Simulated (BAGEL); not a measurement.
# C8H6BF3Se (SMILES CC#CB1C=CC=C(C(F)(F)F)[Se]1), step by step

We compute the energy (HF/STO-3G), then the energy (HF/3-21G), then the energy (HF/6-31G), then a single-point energy (HF/6-31G*), then a single-point energy (HF/6-31G**), then the energy (HF/6-311G**) of C8H6BF3Se. 

The calculation is run with BAGEL 1.2.2.

## Step 1: The structure to begin with

C8H6BF3Se has 19 atoms, charge 0, and is taken as a singlet. SMILES: `CC#CB1C=CC=C(C(F)(F)F)[Se]1`. The shape comes from GFN2-xTB, which is rough for such elements, and wasn't checked as a minimum.

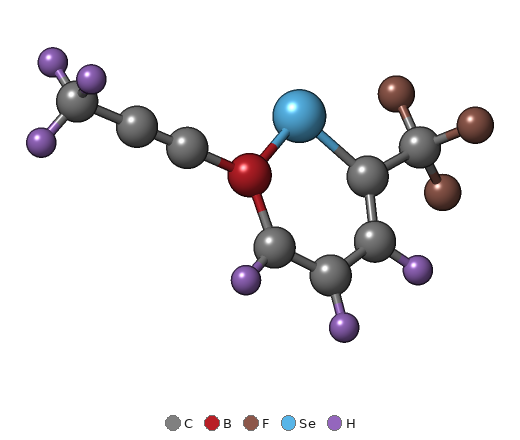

Viewed from a chosen angle; carbon grey, boron red, fluorine brown, selenium blue, hydrogen purple.

## Step 2: The energy at HF/STO-3G (density fitting with qzvpp-jkfit, property dipole) (run 1)

Input file input.json:

```json
{ "bagel": [

{
  "title": "molecule",
  "basis": "sto-3g",
  "df_basis": "qzvpp-jkfit",
  "angstrom": true,
  "geometry": [
    { "atom": "C", "xyz": [      -4.691370,       0.539980,       0.007390 ] },
    { "atom": "C", "xyz": [      -3.265670,       0.318170,      -0.005360 ] },
    { "atom": "C", "xyz": [      -2.071410,       0.132400,      -0.011400 ] },
    { "atom": "B", "xyz": [      -0.592080,      -0.120970,      -0.016380 ] },
    { "atom": "C", "xyz": [      -0.009070,      -1.527790,      -0.007130 ] },
    { "atom": "C", "xyz": [       1.316260,      -1.833670,      -0.003080 ] },
    { "atom": "C", "xyz": [       2.371230,      -0.884390,      -0.009600 ] },
    { "atom": "C", "xyz": [       2.215590,       0.463920,      -0.031270 ] },
    { "atom": "C", "xyz": [       3.433200,       1.334320,       0.000980 ] },
    { "atom": "F", "xyz": [       4.453100,       0.840000,      -0.718430 ] },
    { "atom": "F", "xyz": [       3.908390,       1.497310,       1.251970 ] },
    { "atom": "F", "xyz": [       3.194080,       2.567540,      -0.470330 ] },
    { "atom": "Se", "xyz": [       0.600050,       1.392940,      -0.033100 ] },
    { "atom": "H", "xyz": [      -4.930800,       1.477850,      -0.493630 ] },
    { "atom": "H", "xyz": [      -5.044170,       0.591640,       1.037610 ] },
    { "atom": "H", "xyz": [      -5.204180,      -0.277700,      -0.499210 ] },
    { "atom": "H", "xyz": [      -0.692390,      -2.369090,      -0.000920 ] },
    { "atom": "H", "xyz": [       1.626540,      -2.871230,       0.006930 ] },
    { "atom": "H", "xyz": [       3.382720,      -1.271230,      -0.005040 ] }
  ]
},

{ "title": "hf", "multipole": 2 },

{ "title": "print", "file": "orbitals.molden", "orbitals": true }

]}
```

The run is started by

```
$ BAGEL_NUM_THREADS=1 BAGEL input.json > input.out
```

Log:

```text
* using 1 threads per process

  ===============================================================
  ===============================================================

  *** Geometry ***

  { "atom" : "C", "xyz" : [     -8.865404,      1.020414,      0.013965 ] },
  { "atom" : "C", "xyz" : [     -6.171222,      0.601254,     -0.010129 ] },
  { "atom" : "C", "xyz" : [     -3.914398,      0.250200,     -0.021543 ] },
[... 15 lines of this table left out ...]
  { "atom" : "H", "xyz" : [      6.392414,     -2.402277,     -0.009524 ] },

[... 23 lines left out ...]
    * SCF iteration converged.
[... 1 line left out ...]
    * Permanent dipole moment:
           (    0.599480,     0.789160,     0.001413) a.u.

    * Permanent second moment (around the center of charge):
          Qxx   -53.788649
          Qxy    -2.576242
          Qyy   -57.381352
          Qxz    -0.194919
          Qyz    -0.014130
          Qzz   -58.514441

    * METHOD: HF                                  18.18

    * METHOD: PRINT                                0.01

  ===============================================================
```

Wall time 22 s (1 thread of Intel Xeon Platinum 8488C (Sapphire Rapids), shared host); peak memory 0.47 GiB.

## Step 3: A single-point energy at HF/3-21G (density fitting with tzvpp-jkfit, property dipole) (run 2)

Input file calc.json:

```json
{ "bagel" : [

{
  "title" : "molecule",
  "basis" : "3-21g",
  "df_basis" : "tzvpp-jkfit",
  "angstrom" : true,
  "geometry" : [
    { "atom" : "C", "xyz" : [   -4.691370,    0.539980,    0.007390 ] },
    { "atom" : "C", "xyz" : [   -3.265670,    0.318170,   -0.005360 ] },
    { "atom" : "C", "xyz" : [   -2.071410,    0.132400,   -0.011400 ] },
    { "atom" : "B", "xyz" : [   -0.592080,   -0.120970,   -0.016380 ] },
    { "atom" : "C", "xyz" : [   -0.009070,   -1.527790,   -0.007130 ] },
    { "atom" : "C", "xyz" : [    1.316260,   -1.833670,   -0.003080 ] },
    { "atom" : "C", "xyz" : [    2.371230,   -0.884390,   -0.009600 ] },
    { "atom" : "C", "xyz" : [    2.215590,    0.463920,   -0.031270 ] },
    { "atom" : "C", "xyz" : [    3.433200,    1.334320,    0.000980 ] },
    { "atom" : "F", "xyz" : [    4.453100,    0.840000,   -0.718430 ] },
    { "atom" : "F", "xyz" : [    3.908390,    1.497310,    1.251970 ] },
    { "atom" : "F", "xyz" : [    3.194080,    2.567540,   -0.470330 ] },
    { "atom" : "Se", "xyz" : [    0.600050,    1.392940,   -0.033100 ] },
    { "atom" : "H", "xyz" : [   -4.930800,    1.477850,   -0.493630 ] },
    { "atom" : "H", "xyz" : [   -5.044170,    0.591640,    1.037610 ] },
    { "atom" : "H", "xyz" : [   -5.204180,   -0.277700,   -0.499210 ] },
    { "atom" : "H", "xyz" : [   -0.692390,   -2.369090,   -0.000920 ] },
    { "atom" : "H", "xyz" : [    1.626540,   -2.871230,    0.006930 ] },
    { "atom" : "H", "xyz" : [    3.382720,   -1.271230,   -0.005040 ] }
  ]
},
{
  "title" : "hf",
  "multipole" : 2
},
{
  "title" : "print",
  "file" : "orbitals.molden",
  "orbitals" : true
}

]}
```

The run is started by

```
$ BAGEL_NUM_THREADS=1 BAGEL calc.json > calc.out
```

Log:

```text
* using 1 threads per process

  ===============================================================
  ===============================================================

  *** Geometry ***

  { "atom" : "C", "xyz" : [     -8.865404,      1.020414,      0.013965 ] },
  { "atom" : "C", "xyz" : [     -6.171222,      0.601254,     -0.010129 ] },
  { "atom" : "C", "xyz" : [     -3.914398,      0.250200,     -0.021543 ] },
[... 15 lines of this table left out ...]
  { "atom" : "H", "xyz" : [      6.392414,     -2.402277,     -0.009524 ] },

[... 23 lines left out ...]
    * SCF iteration converged.
[... 1 line left out ...]
    * Permanent dipole moment:
           (    1.322184,     1.135424,     0.017442) a.u.

    * Permanent second moment (around the center of charge):
          Qxx   -55.648774
          Qxy    -4.402457
          Qyy   -60.910830
          Qxz    -0.340042
          Qyz    -0.114693
          Qzz   -67.451882

    * METHOD: HF                                  34.39

    * METHOD: PRINT                                0.03

  ===============================================================
```

Wall time 38 s (1 thread of Intel Xeon Platinum 8488C (Sapphire Rapids), shared host); peak memory 0.84 GiB.

Runs 3 to 5 aren't shown in full; the table further down has their settings and results.

## Step 4: The energy at HF/6-311G(d,p) (density fitting with qzvpp-jkfit, property dipole) (run 6)

Input file hf.json:

```json
{ "bagel": [

{
  "title": "molecule",
  "basis": "6-311gss.json",
  "df_basis": "qzvpp-jkfit",
  "angstrom": true,
  "geometry": [
    { "atom": "C", "xyz": [   -4.691370,    0.539980,    0.007390 ] },
    { "atom": "C", "xyz": [   -3.265670,    0.318170,   -0.005360 ] },
    { "atom": "C", "xyz": [   -2.071410,    0.132400,   -0.011400 ] },
    { "atom": "B", "xyz": [   -0.592080,   -0.120970,   -0.016380 ] },
    { "atom": "C", "xyz": [   -0.009070,   -1.527790,   -0.007130 ] },
    { "atom": "C", "xyz": [    1.316260,   -1.833670,   -0.003080 ] },
    { "atom": "C", "xyz": [    2.371230,   -0.884390,   -0.009600 ] },
    { "atom": "C", "xyz": [    2.215590,    0.463920,   -0.031270 ] },
    { "atom": "C", "xyz": [    3.433200,    1.334320,    0.000980 ] },
    { "atom": "F", "xyz": [    4.453100,    0.840000,   -0.718430 ] },
    { "atom": "F", "xyz": [    3.908390,    1.497310,    1.251970 ] },
    { "atom": "F", "xyz": [    3.194080,    2.567540,   -0.470330 ] },
    { "atom": "Se", "xyz": [    0.600050,    1.392940,   -0.033100 ] },
    { "atom": "H", "xyz": [   -4.930800,    1.477850,   -0.493630 ] },
    { "atom": "H", "xyz": [   -5.044170,    0.591640,    1.037610 ] },
    { "atom": "H", "xyz": [   -5.204180,   -0.277700,   -0.499210 ] },
    { "atom": "H", "xyz": [   -0.692390,   -2.369090,   -0.000920 ] },
    { "atom": "H", "xyz": [    1.626540,   -2.871230,    0.006930 ] },
    { "atom": "H", "xyz": [    3.382720,   -1.271230,   -0.005040 ] }
  ]
},
{
  "title": "hf",
  "multipole": 2
},
{
  "title": "print",
  "file": "orbitals.molden",
  "orbitals": true
}

]}
```

The basis set 6-311G** is read from a file made from the Basis Set Exchange's data (not shown).

The run is started by

```
$ BAGEL_NUM_THREADS=1 BAGEL hf.json > hf.out
```

Log:

```text
* using 1 threads per process

  ===============================================================
  ===============================================================

  *** Geometry ***

  { "atom" : "C", "xyz" : [     -8.865404,      1.020414,      0.013965 ] },
  { "atom" : "C", "xyz" : [     -6.171222,      0.601254,     -0.010129 ] },
  { "atom" : "C", "xyz" : [     -3.914398,      0.250200,     -0.021543 ] },
[... 15 lines of this table left out ...]
  { "atom" : "H", "xyz" : [      6.392414,     -2.402277,     -0.009524 ] },

[... 23 lines left out ...]
    * SCF iteration converged.
[... 1 line left out ...]
    * Permanent dipole moment:
           (    1.233184,     1.032445,     0.023705) a.u.

    * Permanent second moment (around the center of charge):
          Qxx   -54.867925
          Qxy    -4.257012
          Qyy   -60.635443
          Qxz    -0.334868
          Qyz    -0.135648
          Qzz   -66.877126

    * METHOD: HF                                  83.71

    * METHOD: PRINT                                0.13

  ===============================================================
```

Wall time 89 s (1 thread of Intel Xeon Platinum 8488C (Sapphire Rapids), shared host); peak memory 2.1 GiB.

## Step 5: The series

```csv
run,level,integral approximation,energy (Eh),dipole moment (D),HOMO energy (eV),LUMO energy (eV),wall time
1,"HF/STO-3G (density fitting with qzvpp-jkfit, property dipole)",qzvpp-jkfit,-2994.755327,2.52,-6.98,4.18,22 s
2,"HF/3-21G (density fitting with tzvpp-jkfit, property dipole)",tzvpp-jkfit,-3014.480248,4.43,-8.94,1.05,38 s
3,"HF/6-31G (density fitting with qzvpp-jkfit, property dipole)",qzvpp-jkfit,-3028.689807,4.94,-8.98,0.97,40 s
4,"HF/6-31G* (density fitting with qzvpp-jkfit, spherical functions, property dipole)",qzvpp-jkfit,-3028.955316,3.90,-8.77,1.22,61 s
5,"HF/6-31G** (density fitting with qzvpp-jkfit, spherical functions, property dipole)",qzvpp-jkfit,-3028.966068,3.92,-8.77,1.22,65 s
6,"HF/6-311G** (density fitting with qzvpp-jkfit, property dipole)",qzvpp-jkfit,-3029.372918,4.09,-8.91,0.99,89 s
```

## Step 6: Outcome

| quantity | value |
| --- | --- |
| run 6, HF/6-311G**: total energy | -3029.37292 Eh |
| run 6, HF/6-311G**: dipole moment | 4.09 D |
| run 6, HF/6-311G**: HOMO energy | -8.91 eV |
| run 6, HF/6-311G**: LUMO energy | 0.99 eV |
| run 6, HF/6-311G**: HOMO–LUMO gap | 9.89 eV |

In words: The dipole moment (its size) runs from 2.52 D (HF/STO-3G) to 4.94 D (HF/6-31G). The HOMO–LUMO gap runs from 9.89 eV (HF/6-311G**) to 11.16 eV (HF/STO-3G). In run 1 the basis is minimal, so the values are rough. All runs together took 5.3 min, the longest 89 s.
